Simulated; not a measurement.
# CHN+ (doublet): energies up the ladder

Wanted for CHN+ (doublet): energies up the ladder. Charge +1. Spin multiplicity 2.

Method: the levels named in each step.

## 1. The structure to begin with

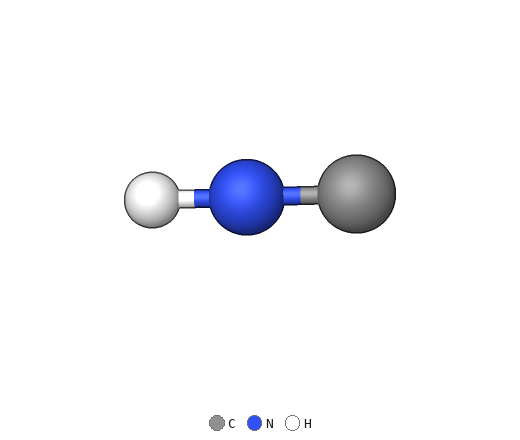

The starting structure, seen from a chosen angle (carbon grey, nitrogen blue, hydrogen white).

Coordinates:

```xyz
3

C     0.0000    0.0000   -1.1048
N     0.0000    0.0000    0.0536
H     0.0000    0.0000    1.0512
```

## 2. A rough first relaxation, PBE-D4/def2-SVP

The input, input.yaml:

```yaml
crystal:
  periodic: [false, false, false]
  atoms:
    - { symbol: C, position_ang: [0.0, 0.0, -1.10479] }
    - { symbol: "N", position_ang: [0.0, 0.0, 0.05361] }
    - { symbol: H, position_ang: [0.0, 0.0, 1.05118] }
magnetization:
  spin_polarized: true
  initial_magnetization: 1
total_charge: 1
basis:
  gaussian: { orbitals: def2-SVP }
hamiltonian:
  xc: pbe
  dispersion: d4
relax:
  f_tol: 0.03
  max_steps: 200
```

Command:

```sh
> dft run input.yaml --threads 2 --pin off --max-ram 5120MiB --backend cpu --events-out ev --progress --plain --runs-dir out
```

Output (excerpt; [...] marks lines left out):

```text
Warning: RAYON_NUM_THREADS=2 ignored (pool sized by the plan → 2); use --threads N
[...]
Functional definition: PBE
[...]
388 factors; their error is unknown
[...]
mean field -2524.66702712 eV, -92.7798019659 hartree, gradient 1.9e-5 eV, S^2 0.776319; 0 other end points of the search recorded, 0 dependent functions left out
[...]
reference -2524.66704607 eV, -92.7798026622 hartree; 7, 6 occupied and 26, 27 virtual orbitals, 388 factors
relax step   1: F+E_penalty+E_count = -2524.68040807 eV  Δ(F+E_penalty+E_count) = +0.000e0 eV  max|allowed force component| = 2.849e0 eV/Å  Δτ_max = 0.0000 Å  (29 SCF iters, accepted)
[...]
relax step   3: F+E_penalty+E_count = -2524.71875732 eV  Δ(F+E_penalty+E_count) = -2.146e-3 eV  max|allowed force component| = 3.602e-2 eV/Å  Δτ_max = 0.0065 Å  (28 SCF iters, accepted)
[...]
relax step   4: F+E_penalty+E_count = -2524.71877424 eV  Δ(F+E_penalty+E_count) = -1.692e-5 eV  max|allowed force component| = 6.414e-4 eV/Å  Δτ_max = 0.0006 Å  (22 SCF iters, accepted)
388 factors; their error is unknown
mean field -2524.70540725 eV, -92.7812124096 hartree, gradient 3.2e-5 eV, S^2 0.775053; 1 other end points of the search recorded, 0 dependent functions left out
[...]
reference -2524.70542628 eV, -92.7812131091 hartree; 7, 6 occupied and 26, 27 virtual orbitals, 388 factors
Total energy: -2524.71879327 eV, -92.7817043370 hartree
Atom 0 at    -0.000000     0.000000    -1.112882 Å, force    -0.000000    -0.000000    -0.000043 eV/Å
Atom 1 at     0.000000    -0.000000     0.037917 Å, force     0.000000     0.000000    -0.000599 eV/Å
Atom 2 at    -0.000000     0.000000     1.074965 Å, force    -0.000000    -0.000000     0.000641 eV/Å
Dipole moment:     0.000000     0.000000     0.092929 e Å
```

Run time: 0.91 s. Hardware: 2 threads of Oxide Virtual Turin-like (Zen 5), shared host; peak memory 0.11 GiB.

Step by step:

| step | E - E(step 1) (eV) | largest force component (eV/Å) |
| --- | --- | --- |
| 1 | 0.0000 | 2.8490 |
| 2 | -0.0362 | 0.4124 |
| 3 | -0.0383 | 0.0360 |
| 4 | -0.0384 | 0.0006 |

Step 1 is the start.

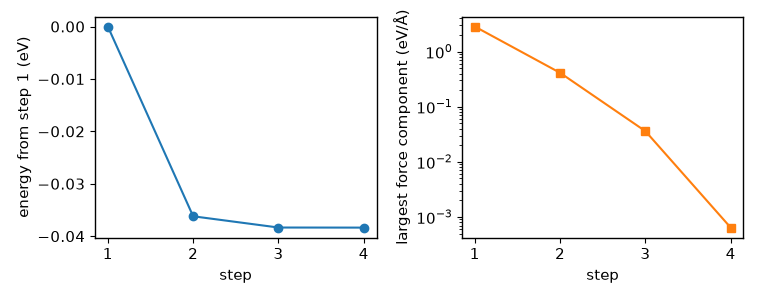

Energy and largest force along the relaxation.

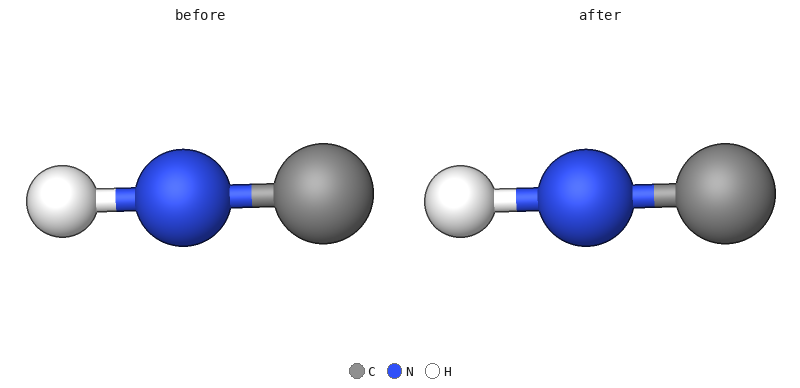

The structure before (left) and after (right) the relaxation, drawn at the same scale. The change is too small to see at this scale.

Before: Bond lengths: C1–N2 1.158 Å, N2–H3 0.998 Å. Angles: C1–N2–H3 180.0°.

After: Bond lengths: C1–N2 1.151 Å, N2–H3 1.037 Å. Angles: C1–N2–H3 180.0°.

## 3. Relaxation, PBE0-D4/def2-TZVPP

The input, input.yaml:

```yaml
crystal:
  periodic: [false, false, false]
  atoms:
    - { symbol: C, position_ang: [0.0, 0.0, -1.11288212] }
    - { symbol: "N", position_ang: [0.0, 0.0, 0.03791682] }
    - { symbol: H, position_ang: [0.0, 0.0, 1.0749653] }
magnetization:
  spin_polarized: true
  initial_magnetization: 1
total_charge: 1
basis:
  gaussian: { orbitals: def2-TZVPP }
hamiltonian:
  xc: pbe0
  dispersion: d4
relax:
  f_tol: 0.002
  max_steps: 150
```

Command:

```sh
> dft run input.yaml --threads 2 --pin off --max-ram 5120MiB --backend cpu --events-out ev --progress --plain --runs-dir out
```

Output (excerpt; [...] marks lines left out):

```text
Warning: RAYON_NUM_THREADS=2 ignored (pool sized by the plan → 2); use --threads N
[...]
Functional definition: PBE0
[...]
394 factors; their error is unknown
[...]
mean field -2527.49337226 eV, -92.8836682338 hartree, gradient 3.7e-5 eV, S^2 0.790067; 0 other end points of the search recorded, 0 dependent functions left out
[...]
reference -2527.49338948 eV, -92.8836688667 hartree; 7, 6 occupied and 69, 70 virtual orbitals, 394 factors
relax step   1: F+E_penalty+E_count = -2527.50420395 eV  Δ(F+E_penalty+E_count) = +0.000e0 eV  max|allowed force component| = 2.674e0 eV/Å  Δτ_max = 0.0000 Å  (31 SCF iters, accepted)
[...]
relax step   3: F+E_penalty+E_count = -2527.53911083 eV  Δ(F+E_penalty+E_count) = -9.286e-4 eV  max|allowed force component| = 1.065e-2 eV/Å  Δτ_max = 0.0030 Å  (35 SCF iters, accepted)
[...]
relax step   4: F+E_penalty+E_count = -2527.53911113 eV  Δ(F+E_penalty+E_count) = -3.063e-7 eV  max|allowed force component| = 1.010e-4 eV/Å  Δτ_max = 0.0000 Å  (22 SCF iters, accepted)
394 factors; their error is unknown
mean field -2527.52826875 eV, -92.8849506564 hartree, gradient 2.4e-5 eV, S^2 0.784467; 1 other end points of the search recorded, 0 dependent functions left out
[...]
reference -2527.52828594 eV, -92.8849512883 hartree; 7, 6 occupied and 69, 70 virtual orbitals, 394 factors
Total energy: -2527.53912833 eV, -92.8853497385 hartree
Atom 0 at    -0.000000    -0.000000    -1.092989 Å, force     0.000000     0.000000    -0.000101 eV/Å
Atom 1 at     0.000000     0.000000     0.036970 Å, force    -0.000000    -0.000000     0.000074 eV/Å
Atom 2 at    -0.000000    -0.000000     1.056019 Å, force     0.000000     0.000000     0.000027 eV/Å
Dipole moment:    -0.000000    -0.000000     0.078059 e Å
```

Wall time 1.7 s (2 threads of Oxide Virtual Turin-like (Zen 5), shared host); peak memory 0.13 GiB.

Step by step:

```
step  E - E(step 1) (eV)  largest force component (eV/Å)
   1              0.0000                          2.6745
   2             -0.0340                          0.5193
   3             -0.0349                          0.0107
   4             -0.0349                          0.0001
```

Step 1 is the start.

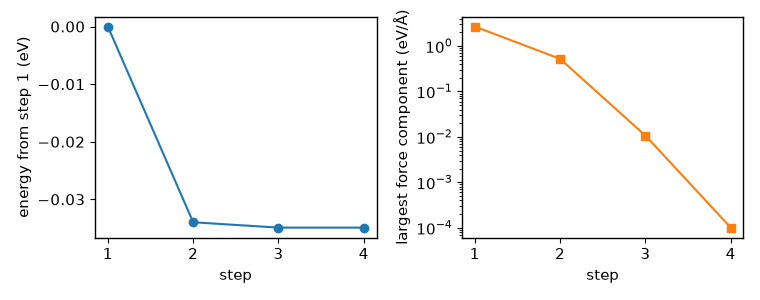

Energy and largest force along the relaxation.

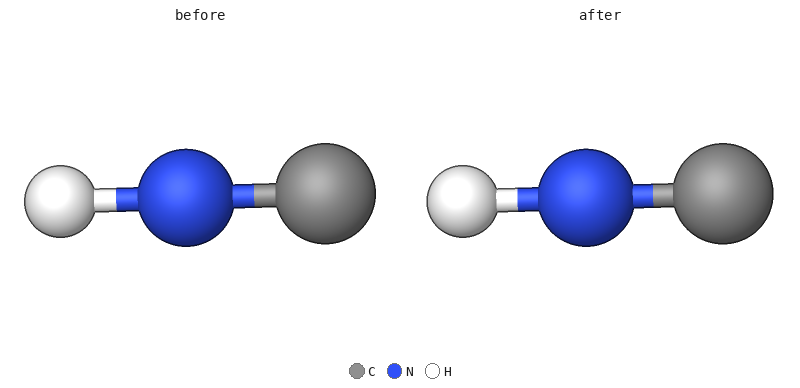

The structure before (left) and after (right) the relaxation, drawn at the same scale. The change is too small to see at this scale.

Before: Bond lengths: C1–N2 1.151 Å, N2–H3 1.037 Å. Angles: C1–N2–H3 180.0°.

After: Bond lengths: C1–N2 1.130 Å, N2–H3 1.019 Å. Angles: C1–N2–H3 180.0°.

## 4. Frequencies, PBE0-D4/def2-TZVPP

The input, input.yaml:

```yaml
crystal:
  periodic: [false, false, false]
  atoms:
    - { symbol: C, position_ang: [0.0, 0.0, -1.09298851] }
    - { symbol: "N", position_ang: [0.0, 0.0, 0.03696961] }
    - { symbol: H, position_ang: [0.0, 0.0, 1.0560189] }
magnetization:
  spin_polarized: true
  initial_magnetization: 1
total_charge: 1
basis:
  gaussian: { orbitals: def2-TZVPP }
hamiltonian:
  xc: pbe0
  dispersion: d4
phonons: {}
```

Command:

```sh
> dft run input.yaml --threads 2 --pin off --max-ram 5120MiB --backend cpu --events-out ev --progress --plain --runs-dir out
```

Output (excerpt; [...] marks lines left out):

```text
Warning: RAYON_NUM_THREADS=2 ignored (pool sized by the plan → 2); use --threads N
[...]
Functional definition: PBE0
[...]
394 factors; their error is unknown
[...]
mean field -2527.52826875 eV, -92.8849506564 hartree, gradient 2.8e-5 eV, S^2 0.784466; 0 other end points of the search recorded, 0 dependent functions left out
[...]
reference -2527.52828594 eV, -92.8849512883 hartree; 7, 6 occupied and 69, 70 virtual orbitals, 394 factors
[...]
394 factors; their error is unknown
mean field -2527.52826588 eV, -92.8849505508 hartree, gradient 2.9e-6 eV, S^2 0.784467; 0 other end points of the search recorded, 0 dependent functions left out
[...]
reference -2527.52828307 eV, -92.8849511826 hartree; 7, 6 occupied and 69, 70 virtual orbitals, 394 factors
[...]
394 factors; their error is unknown
[...]
394 factors; their error is unknown
mean field -2527.52813580 eV, -92.8849457706 hartree, gradient 1.5e-6 eV, S^2 0.784463; 0 other end points of the search recorded, 0 dependent functions left out
[...]
reference -2527.52815300 eV, -92.8849464025 hartree; 7, 6 occupied and 69, 70 virtual orbitals, 394 factors
[...]
394 factors; their error is unknown
mean field -2527.52813271 eV, -92.8849456571 hartree, gradient 2.9e-6 eV, S^2 0.784471; 0 other end points of the search recorded, 0 dependent functions left out
[...]
reference -2527.52814990 eV, -92.8849462888 hartree; 7, 6 occupied and 69, 70 virtual orbitals, 394 factors
Total energy: -2527.53912833 eV, -92.8853497385 hartree
Atom 0 at     0.000000     0.000000    -1.092989 Å, force     0.000000     0.000000    -0.000100 eV/Å
Atom 1 at     0.000000     0.000000     0.036970 Å, force    -0.000000    -0.000000     0.000071 eV/Å
Atom 2 at     0.000000     0.000000     1.056019 Å, force     0.000000     0.000000     0.000028 eV/Å
Dipole moment:    -0.000000    -0.000000     0.078059 e Å
Vibrations: 636.66 636.66 2336.96 3590.11 cm⁻¹, zero-point energy 0.446368 eV
```

Wall time 4.7 s (2 threads of Oxide Virtual Turin-like (Zen 5), shared host); peak memory 0.13 GiB.

Harmonic frequencies (cm⁻¹; negative: imaginary): 637, 637, 2337, 3590.

## 5. Single point, PBE-D4/def2-TZVPP

Edit input.yaml of step 4 so:

```diff
@@ -13,4 +13,3 @@
 hamiltonian:
-  xc: pbe0
+  xc: pbe
   dispersion: d4
-phonons: {}
```

Command:

```sh
> dft run input.yaml --threads 2 --pin off --max-ram 5120MiB --backend cpu --events-out ev --progress --plain --runs-dir out
```

Output:

```text
Warning: RAYON_NUM_THREADS=2 ignored (pool sized by the plan → 2); use --threads N
Engine: dft, x86_64-unknown-linux-gnu
Functional definition: PBE
  parameter kappa = 0.804
  parameter beta = 0.06672455060314922
  exchange = pbe_x(kappa = kappa, mu = beta*pi^2/3)
  correlation = pbe_c(beta = beta)
394 factors; their error is unknown
mean field evaluation 1: about -2511.5308 eV, gradient 6.8e1 eV
mean field evaluation 2: about -2457.2509 eV, gradient 1.1e2 eV
mean field evaluation 4: about -2527.0961 eV, gradient 1.0e1 eV
mean field evaluation 8: about -2527.5148 eV, gradient 1.4e-1 eV
mean field evaluation 16: about -2527.5149 eV, gradient 8.8e-5 eV
mean field -2527.51488552 eV, -92.8844588318 hartree, gradient 8.8e-5 eV, S^2 0.772264; 0 other end points of the search recorded, 0 dependent functions left out
reference -2527.51490793 eV, -92.8844596553 hartree; 7, 6 occupied and 69, 70 virtual orbitals, 394 factors
Total energy: -2527.52829022 eV, -92.8849514454 hartree
```

Wall time 0.35 s (2 threads of Oxide Virtual Turin-like (Zen 5), shared host); peak memory 0.11 GiB.

## 6. Single point, r2SCAN-D4/def2-TZVPP

Edit input.yaml of step 5 so:

```diff
@@ -13,3 +13,3 @@
 hamiltonian:
-  xc: pbe
+  xc: r2scan
   dispersion: d4
```

Command:

```sh
> dft run input.yaml --threads 2 --pin off --max-ram 5120MiB --backend cpu --events-out ev --progress --plain --runs-dir out
```

Output:

```text
Warning: RAYON_NUM_THREADS=2 ignored (pool sized by the plan → 2); use --threads N
Engine: dft, x86_64-unknown-linux-gnu
Functional definition: r2SCAN
  parameter k0 = 0.174
  parameter k1 = 0.065
  parameter a1 = 4.9479
  exchange = r2scan_x(k0 = k0, k1 = k1, a1 = a1)
  correlation = r2scan_c
394 factors; their error is unknown
mean field evaluation 1: about -2515.4946 eV, gradient 6.3e1 eV
mean field evaluation 2: about -2470.3433 eV, gradient 1.0e2 eV
mean field evaluation 4: about -2528.9746 eV, gradient 7.4e0 eV
mean field evaluation 8: about -2529.2003 eV, gradient 1.7e-1 eV
mean field evaluation 16: about -2529.2007 eV, gradient 9.1e-5 eV
mean field -2529.20065175 eV, -92.9464095979 hartree, gradient 1.7e-5 eV, S^2 0.798802; 0 other end points of the search recorded, 0 dependent functions left out
reference -2529.20065913 eV, -92.9464098693 hartree; 7, 6 occupied and 69, 70 virtual orbitals, 394 factors
Total energy: -2529.20364130 eV, -92.9465194619 hartree
```

Wall time 0.71 s (2 threads of Oxide Virtual Turin-like (Zen 5), shared host); peak memory 0.13 GiB.

(Continued in part 2 of 2.)
